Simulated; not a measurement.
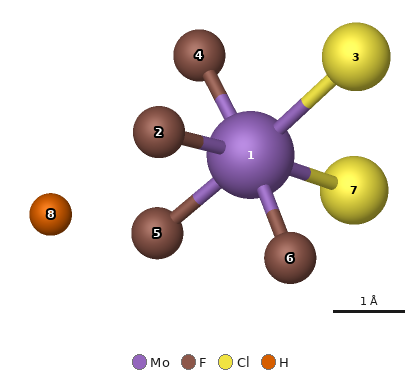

Figure 1. The input geometry (ball-and-stick view, seen at a tilt; atoms are numbered from 1 in the order of the input). Sticks mark near contacts.

## Molecular dynamics of MoHCl2F4 (part 1 of 3)

- system: MoHCl2F4, multiplicity 2
- method: UKS PBE/def2-SVP

It belongs to a series of runs on one base structure; here: dynamics from the highest image of the converged band. Figures and captions count atoms from 1; the log counts them from 0 in places.

Input file
```yaml
crystal:
  periodic: [false, false, false]
  atoms:
    - { symbol: Mo, position_ang: [0.228321, 0.0, 0.055687] }
    - { symbol: F, position_ang: [0.703972, 0.0, 1.871604] }
    - { symbol: Cl, position_ang: [2.429258, 0.0, -0.576157] }
    - { symbol: F, position_ang: [0.188679, 1.847614, 0.13239] }
    - { symbol: F, position_ang: [-1.530336, 0.0, 0.710463] }
    - { symbol: F, position_ang: [0.188679, -1.847615, 0.132389] }
    - { symbol: Cl, position_ang: [-0.518167, 0.0, -2.108835] }
    - { symbol: H, position_ang: [-1.150406, 1.0e-06, 2.732459] }
magnetization:
  spin_polarized: true
  initial_magnetization: 1
basis:
  gaussian: { orbitals: def2-SVP }
hamiltonian:
  xc: pbe
md:
  timestep: 0.5
  n_steps: 200
  ensemble: nve
  temperature: 300.0
  initial_velocities: maxwell_boltzmann
  seed: 2233
```

Machine: 4 threads of Arm Neoverse V2, 24 GiB of memory available, shared host.

Launched with:
```bash
dft run input.yaml --threads 4 --pin off --max-ram 5120MiB --backend cpu --events-out ev --progress --plain --runs-dir out
```

Output
```
Engine: dft, aarch64-unknown-linux-gnu
Functional definition: PBE
  parameter kappa = 0.804
  parameter beta = 0.06672455060314922
  exchange = pbe_x(kappa = kappa, mu = beta*pi^2/3)
  correlation = pbe_c(beta = beta)
1343 factors; their error is unknown
mean field evaluation 1: about -37744.1615 eV, gradient 5.0e1 eV
mean field evaluation 2: about -37510.8018 eV, gradient 2.3e2 eV
mean field evaluation 4: about -37748.3972 eV, gradient 2.5e1 eV
mean field evaluation 8: about -37752.8941 eV, gradient 1.0e0 eV
mean field evaluation 16: about -37752.8332 eV, gradient 1.9e-2 eV
mean field evaluation 32: about -37750.3633 eV, gradient 1.7e-4 eV
mean field evaluation 64: about -37750.4132 eV, gradient 8.3e-1 eV
mean field evaluation 96: about -37750.9136 eV, gradient 5.4e0 eV
mean field -37752.83315821 eV, -1387.3910287749 hartree, gradient 4.9e-5 eV, S^2 0.756626; 7 other end points of the search recorded, 0 dependent functions left out
the calculation of the forces begins
reference -37752.83323198 eV, -1387.3910314860 hartree; 43, 42 occupied and 85, 86 virtual orbitals, 1343 factors
md step     0: t =     0.00 fs  T =   300.0 K  F+E_penalty+E_count = -37752.83315821 eV  E_kin = 0.232668 eV  conserved = -37752.60049021 eV  (352 SCF iters)
these checks for a lower state are left out or cut short: starts, cluster_reference, orbital_swaps, neighbouring_geometries, increment
1343 factors; their error is unknown
mean field -37752.83298987 eV, -1387.3910225883 hartree, gradient 2.0e-5 eV, S^2 0.756829; 0 other end points of the search recorded, 0 dependent functions left out
the calculation of the forces begins
reference -37752.83306365 eV, -1387.3910252996 hartree; 43, 42 occupied and 85, 86 virtual orbitals, 1343 factors
md step     1: t =     0.50 fs  T =   299.8 K  F+E_penalty+E_count = -37752.83298987 eV  E_kin = 0.232501 eV  conserved = -37752.60048931 eV  (39 SCF iters)
[... from here on the SCF iterations and repeated set-up lines of each step are left out, up to the last step ...]
md step     2: t =     1.00 fs  T =   299.1 K  F+E_penalty+E_count = -37752.83247093 eV  E_kin = 0.231983 eV  conserved = -37752.60048813 eV  (39 SCF iters)
md step     3: t =     1.50 fs  T =   298.0 K  F+E_penalty+E_count = -37752.83161706 eV  E_kin = 0.231130 eV  conserved = -37752.60048669 eV  (39 SCF iters)
md step     4: t =     2.00 fs  T =   296.5 K  F+E_penalty+E_count = -37752.83044795 eV  E_kin = 0.229963 eV  conserved = -37752.60048500 eV  (40 SCF iters)
md step     5: t =     2.50 fs  T =   294.6 K  F+E_penalty+E_count = -37752.82898700 eV  E_kin = 0.228504 eV  conserved = -37752.60048301 eV  (40 SCF iters)
md step     6: t =     3.00 fs  T =   292.4 K  F+E_penalty+E_count = -37752.82726145 eV  E_kin = 0.226781 eV  conserved = -37752.60048089 eV  (40 SCF iters)
md step     7: t =     3.50 fs  T =   289.9 K  F+E_penalty+E_count = -37752.82530155 eV  E_kin = 0.224823 eV  conserved = -37752.60047847 eV  (41 SCF iters)
md step     8: t =     4.00 fs  T =   287.1 K  F+E_penalty+E_count = -37752.82314099 eV  E_kin = 0.222665 eV  conserved = -37752.60047596 eV  (40 SCF iters)
md step     9: t =     4.50 fs  T =   284.1 K  F+E_penalty+E_count = -37752.82081650 eV  E_kin = 0.220343 eV  conserved = -37752.60047373 eV  (40 SCF iters)
md step    10: t =     5.00 fs  T =   281.0 K  F+E_penalty+E_count = -37752.81836625 eV  E_kin = 0.217895 eV  conserved = -37752.60047088 eV  (41 SCF iters)
md step    11: t =     5.50 fs  T =   277.7 K  F+E_penalty+E_count = -37752.81583234 eV  E_kin = 0.215364 eV  conserved = -37752.60046786 eV  (41 SCF iters)
md step    12: t =     6.00 fs  T =   274.4 K  F+E_penalty+E_count = -37752.81325890 eV  E_kin = 0.212794 eV  conserved = -37752.60046467 eV  (41 SCF iters)
md step    13: t =     6.50 fs  T =   271.1 K  F+E_penalty+E_count = -37752.81069233 eV  E_kin = 0.210231 eV  conserved = -37752.60046112 eV  (40 SCF iters)
md step    14: t =     7.00 fs  T =   267.8 K  F+E_penalty+E_count = -37752.80818217 eV  E_kin = 0.207725 eV  conserved = -37752.60045756 eV  (40 SCF iters)
md step    15: t =     7.50 fs  T =   264.7 K  F+E_penalty+E_count = -37752.80578024 eV  E_kin = 0.205326 eV  conserved = -37752.60045379 eV  (39 SCF iters)
md step    16: t =     8.00 fs  T =   261.9 K  F+E_penalty+E_count = -37752.80354170 eV  E_kin = 0.203092 eV  conserved = -37752.60044979 eV  (40 SCF iters)
md step    17: t =     8.50 fs  T =   259.3 K  F+E_penalty+E_count = -37752.80152536 eV  E_kin = 0.201080 eV  conserved = -37752.60044543 eV  (35 SCF iters)
md step    18: t =     9.00 fs  T =   257.0 K  F+E_penalty+E_count = -37752.79979469 eV  E_kin = 0.199354 eV  conserved = -37752.60044065 eV  (35 SCF iters)
md step    19: t =     9.50 fs  T =   255.3 K  F+E_penalty+E_count = -37752.79841878 eV  E_kin = 0.197983 eV  conserved = -37752.60043540 eV  (35 SCF iters)
md step    20: t =    10.00 fs  T =   254.1 K  F+E_penalty+E_count = -37752.79747392 eV  E_kin = 0.197044 eV  conserved = -37752.60042950 eV  (35 SCF iters)
md step    21: t =    10.50 fs  T =   253.5 K  F+E_penalty+E_count = -37752.79704558 eV  E_kin = 0.196623 eV  conserved = -37752.60042278 eV  (36 SCF iters)
md step    22: t =    11.00 fs  T =   253.8 K  F+E_penalty+E_count = -37752.79723118 eV  E_kin = 0.196816 eV  conserved = -37752.60041500 eV  (36 SCF iters)
md step    23: t =    11.50 fs  T =   255.0 K  F+E_penalty+E_count = -37752.79814366 eV  E_kin = 0.197738 eV  conserved = -37752.60040582 eV  (36 SCF iters)
md step    24: t =    12.00 fs  T =   257.3 K  F+E_penalty+E_count = -37752.79991629 eV  E_kin = 0.199521 eV  conserved = -37752.60039483 eV  (40 SCF iters)
md step    25: t =    12.50 fs  T =   260.9 K  F+E_penalty+E_count = -37752.80270903 eV  E_kin = 0.202328 eV  conserved = -37752.60038142 eV  (41 SCF iters)
md step    26: t =    13.00 fs  T =   266.1 K  F+E_penalty+E_count = -37752.80671733 eV  E_kin = 0.206352 eV  conserved = -37752.60036486 eV  (41 SCF iters)
md step    27: t =    13.50 fs  T =   273.1 K  F+E_penalty+E_count = -37752.81218356 eV  E_kin = 0.211840 eV  conserved = -37752.60034403 eV  (41 SCF iters)
md step    28: t =    14.00 fs  T =   282.5 K  F+E_penalty+E_count = -37752.81941333 eV  E_kin = 0.219096 eV  conserved = -37752.60031754 eV  (41 SCF iters)
md step    29: t =    14.50 fs  T =   294.6 K  F+E_penalty+E_count = -37752.82879717 eV  E_kin = 0.228514 eV  conserved = -37752.60028321 eV  (41 SCF iters)
md step    30: t =    15.00 fs  T =   310.2 K  F+E_penalty+E_count = -37752.84084178 eV  E_kin = 0.240604 eV  conserved = -37752.60023820 eV  (42 SCF iters)
md step    31: t =    15.50 fs  T =   330.1 K  F+E_penalty+E_count = -37752.85621333 eV  E_kin = 0.256035 eV  conserved = -37752.60017837 eV  (42 SCF iters)
md step    32: t =    16.00 fs  T =   355.5 K  F+E_penalty+E_count = -37752.87579994 eV  E_kin = 0.275702 eV  conserved = -37752.60009765 eV  (42 SCF iters)
md step    33: t =    16.50 fs  T =   387.9 K  F+E_penalty+E_count = -37752.90080251 eV  E_kin = 0.300816 eV  conserved = -37752.59998685 eV  (42 SCF iters)
md step    34: t =    17.00 fs  T =   429.4 K  F+E_penalty+E_count = -37752.93287078 eV  E_kin = 0.333038 eV  conserved = -37752.59983301 eV  (42 SCF iters)
md step    35: t =    17.50 fs  T =   483.1 K  F+E_penalty+E_count = -37752.97430487 eV  E_kin = 0.374689 eV  conserved = -37752.59961561 eV  (42 SCF iters)
md step    36: t =    18.00 fs  T =   553.2 K  F+E_penalty+E_count = -37753.02836295 eV  E_kin = 0.429059 eV  conserved = -37752.59930404 eV  (43 SCF iters)
md step    37: t =    18.50 fs  T =   645.8 K  F+E_penalty+E_count = -37753.09972674 eV  E_kin = 0.500873 eV  conserved = -37752.59885324 eV  (44 SCF iters)
md step    38: t =    19.00 fs  T =   769.7 K  F+E_penalty+E_count = -37753.19518744 eV  E_kin = 0.596984 eV  conserved = -37752.59820368 eV  (46 SCF iters)
md step    39: t =    19.50 fs  T =   937.6 K  F+E_penalty+E_count = -37753.32452238 eV  E_kin = 0.727190 eV  conserved = -37752.59733190 eV  (46 SCF iters)
md step    40: t =    20.00 fs  T =  1166.0 K  F+E_penalty+E_count = -37753.50079646 eV  E_kin = 0.904281 eV  conserved = -37752.59651504 eV  (49 SCF iters)
md step    41: t =    20.50 fs  T =  1468.5 K  F+E_penalty+E_count = -37753.73610021 eV  E_kin = 1.138903 eV  conserved = -37752.59719677 eV  (52 SCF iters)
md step    42: t =    21.00 fs  T =  1833.0 K  F+E_penalty+E_count = -37754.02328635 eV  E_kin = 1.421638 eV  conserved = -37752.60164852 eV  (48 SCF iters)
md step    43: t =    21.50 fs  T =  2185.6 K  F+E_penalty+E_count = -37754.30675561 eV  E_kin = 1.695050 eV  conserved = -37752.61170606 eV  (50 SCF iters)
md step    44: t =    22.00 fs  T =  2351.4 K  F+E_penalty+E_count = -37754.45365968 eV  E_kin = 1.823660 eV  conserved = -37752.63000009 eV  (49 SCF iters)
md step    45: t =    22.50 fs  T =  2051.1 K  F+E_penalty+E_count = -37754.23958900 eV  E_kin = 1.590786 eV  conserved = -37752.64880282 eV  (46 SCF iters)
md step    46: t =    23.00 fs  T =  1159.3 K  F+E_penalty+E_count = -37753.52396775 eV  E_kin = 0.899113 eV  conserved = -37752.62485459 eV  (48 SCF iters)
md step    47: t =    23.50 fs  T =   354.6 K  F+E_penalty+E_count = -37752.82905932 eV  E_kin = 0.274980 eV  conserved = -37752.55407883 eV  (47 SCF iters)
md step    48: t =    24.00 fs  T =   675.9 K  F+E_penalty+E_count = -37753.10852238 eV  E_kin = 0.524210 eV  conserved = -37752.58431239 eV  (50 SCF iters)
md step    49: t =    24.50 fs  T =  1724.9 K  F+E_penalty+E_count = -37753.98302178 eV  E_kin = 1.337758 eV  conserved = -37752.64526397 eV  (45 SCF iters)
md step    50: t =    25.00 fs  T =  2415.8 K  F+E_penalty+E_count = -37754.51568471 eV  E_kin = 1.873567 eV  conserved = -37752.64211750 eV  (47 SCF iters)
md step    51: t =    25.50 fs  T =  2509.6 K  F+E_penalty+E_count = -37754.56746980 eV  E_kin = 1.946346 eV  conserved = -37752.62112410 eV  (47 SCF iters)
md step    52: t =    26.00 fs  T =  2263.5 K  F+E_penalty+E_count = -37754.36276691 eV  E_kin = 1.755510 eV  conserved = -37752.60725685 eV  (47 SCF iters)
md step    53: t =    26.50 fs  T =  1910.5 K  F+E_penalty+E_count = -37754.08237293 eV  E_kin = 1.481723 eV  conserved = -37752.60064956 eV  (46 SCF iters)
md step    54: t =    27.00 fs  T =  1570.2 K  F+E_penalty+E_count = -37753.81588827 eV  E_kin = 1.217754 eV  conserved = -37752.59813466 eV  (45 SCF iters)
md step    55: t =    27.50 fs  T =  1286.8 K  F+E_penalty+E_count = -37753.59582779 eV  E_kin = 0.998014 eV  conserved = -37752.59781393 eV  (46 SCF iters)
md step    56: t =    28.00 fs  T =  1065.8 K  F+E_penalty+E_count = -37753.42489950 eV  E_kin = 0.826557 eV  conserved = -37752.59834216 eV  (47 SCF iters)
md step    57: t =    28.50 fs  T =   897.0 K  F+E_penalty+E_count = -37753.29462085 eV  E_kin = 0.695697 eV  conserved = -37752.59892338 eV  (43 SCF iters)
md step    58: t =    29.00 fs  T =   769.1 K  F+E_penalty+E_count = -37753.19583629 eV  E_kin = 0.596489 eV  conserved = -37752.59934754 eV  (43 SCF iters)
md step    59: t =    29.50 fs  T =   673.3 K  F+E_penalty+E_count = -37753.12179624 eV  E_kin = 0.522182 eV  conserved = -37752.59961389 eV  (43 SCF iters)
md step    60: t =    30.00 fs  T =   604.0 K  F+E_penalty+E_count = -37753.06821522 eV  E_kin = 0.468459 eV  conserved = -37752.59975620 eV  (45 SCF iters)
md step    61: t =    30.50 fs  T =   558.3 K  F+E_penalty+E_count = -37753.03277832 eV  E_kin = 0.432978 eV  conserved = -37752.59980024 eV  (44 SCF iters)
md step    62: t =    31.00 fs  T =   535.1 K  F+E_penalty+E_count = -37753.01475255 eV  E_kin = 0.414994 eV  conserved = -37752.59975815 eV  (45 SCF iters)
md step    63: t =    31.50 fs  T =   535.3 K  F+E_penalty+E_count = -37753.01480038 eV  E_kin = 0.415171 eV  conserved = -37752.59962974 eV  (44 SCF iters)
md step    64: t =    32.00 fs  T =   561.6 K  F+E_penalty+E_count = -37753.03498715 eV  E_kin = 0.435585 eV  conserved = -37752.59940236 eV  (44 SCF iters)
md step    65: t =    32.50 fs  T =   618.8 K  F+E_penalty+E_count = -37753.07897730 eV  E_kin = 0.479925 eV  conserved = -37752.59905188 eV  (45 SCF iters)
md step    66: t =    33.00 fs  T =   714.1 K  F+E_penalty+E_count = -37753.15240895 eV  E_kin = 0.553861 eV  conserved = -37752.59854835 eV  (47 SCF iters)
md step    67: t =    33.50 fs  T =   858.0 K  F+E_penalty+E_count = -37753.26334781 eV  E_kin = 0.665456 eV  conserved = -37752.59789158 eV  (46 SCF iters)
md step    68: t =    34.00 fs  T =  1063.8 K  F+E_penalty+E_count = -37753.42228186 eV  E_kin = 0.825045 eV  conserved = -37752.59723686 eV  (47 SCF iters)
md step    69: t =    34.50 fs  T =  1344.8 K  F+E_penalty+E_count = -37753.63999612 eV  E_kin = 1.042943 eV  conserved = -37752.59705264 eV  (45 SCF iters)
md step    70: t =    35.00 fs  T =  1706.7 K  F+E_penalty+E_count = -37753.92158406 eV  E_kin = 1.323675 eV  conserved = -37752.59790884 eV  (46 SCF iters)
md step    71: t =    35.50 fs  T =  2136.8 K  F+E_penalty+E_count = -37754.25791250 eV  E_kin = 1.657231 eV  conserved = -37752.60068178 eV  (47 SCF iters)
md step    72: t =    36.00 fs  T =  2584.2 K  F+E_penalty+E_count = -37754.61176130 eV  E_kin = 2.004183 eV  conserved = -37752.60757859 eV  (44 SCF iters)
md step    73: t =    36.50 fs  T =  2921.1 K  F+E_penalty+E_count = -37754.88798402 eV  E_kin = 2.265511 eV  conserved = -37752.62247341 eV  (43 SCF iters)
md step    74: t =    37.00 fs  T =  2893.7 K  F+E_penalty+E_count = -37754.89027562 eV  E_kin = 2.244211 eV  conserved = -37752.64606426 eV  (44 SCF iters)
md step    75: t =    37.50 fs  T =  2205.5 K  F+E_penalty+E_count = -37754.36154955 eV  E_kin = 1.710496 eV  conserved = -37752.65105345 eV  (46 SCF iters)
md step    76: t =    38.00 fs  T =  1101.6 K  F+E_penalty+E_count = -37753.43625116 eV  E_kin = 0.854365 eV  conserved = -37752.58188625 eV  (45 SCF iters)
md step    77: t =    38.50 fs  T =   794.6 K  F+E_penalty+E_count = -37753.16584717 eV  E_kin = 0.616249 eV  conserved = -37752.54959797 eV  (48 SCF iters)
md step    78: t =    39.00 fs  T =  1700.6 K  F+E_penalty+E_count = -37753.94932805 eV  E_kin = 1.318929 eV  conserved = -37752.63039946 eV  (43 SCF iters)
md step    79: t =    39.50 fs  T =  2647.7 K  F+E_penalty+E_count = -37754.70550740 eV  E_kin = 2.053415 eV  conserved = -37752.65209282 eV  (48 SCF iters)
md step    80: t =    40.00 fs  T =  2947.0 K  F+E_penalty+E_count = -37754.91555025 eV  E_kin = 2.285604 eV  conserved = -37752.62994654 eV  (46 SCF iters)
md step    81: t =    40.50 fs  T =  2771.8 K  F+E_penalty+E_count = -37754.76093778 eV  E_kin = 2.149675 eV  conserved = -37752.61126298 eV  (44 SCF iters)
md step    82: t =    41.00 fs  T =  2412.5 K  F+E_penalty+E_count = -37754.47325166 eV  E_kin = 1.871009 eV  conserved = -37752.60224252 eV  (45 SCF iters)
md step    83: t =    41.50 fs  T =  2031.4 K  F+E_penalty+E_count = -37754.17434154 eV  E_kin = 1.575509 eV  conserved = -37752.59883297 eV  (44 SCF iters)
md step    84: t =    42.00 fs  T =  1693.1 K  F+E_penalty+E_count = -37753.91101901 eV  E_kin = 1.313109 eV  conserved = -37752.59791018 eV  (42 SCF iters)
md step    85: t =    42.50 fs  T =  1415.0 K  F+E_penalty+E_count = -37753.69537192 eV  E_kin = 1.097443 eV  conserved = -37752.59792893 eV  (42 SCF iters)
md step    86: t =    43.00 fs  T =  1196.5 K  F+E_penalty+E_count = -37753.52622293 eV  E_kin = 0.927992 eV  conserved = -37752.59823120 eV  (42 SCF iters)
md step    87: t =    43.50 fs  T =  1031.4 K  F+E_penalty+E_count = -37753.39847514 eV  E_kin = 0.799908 eV  conserved = -37752.59856762 eV  (43 SCF iters)
md step    88: t =    44.00 fs  T =   912.6 K  F+E_penalty+E_count = -37753.30665919 eV  E_kin = 0.707798 eV  conserved = -37752.59886147 eV  (45 SCF iters)
md step    89: t =    44.50 fs  T =   834.1 K  F+E_penalty+E_count = -37753.24601144 eV  E_kin = 0.646908 eV  conserved = -37752.59910344 eV  (44 SCF iters)
md step    90: t =    45.00 fs  T =   790.8 K  F+E_penalty+E_count = -37753.21258567 eV  E_kin = 0.613278 eV  conserved = -37752.59930802 eV  (44 SCF iters)
```

The PBE/def2-SVP dynamics run behind this (8 atoms in its input) took 9.5 min of wall time on 4 threads of Arm Neoverse V2. The machine was shared with other jobs. The program was a development build.
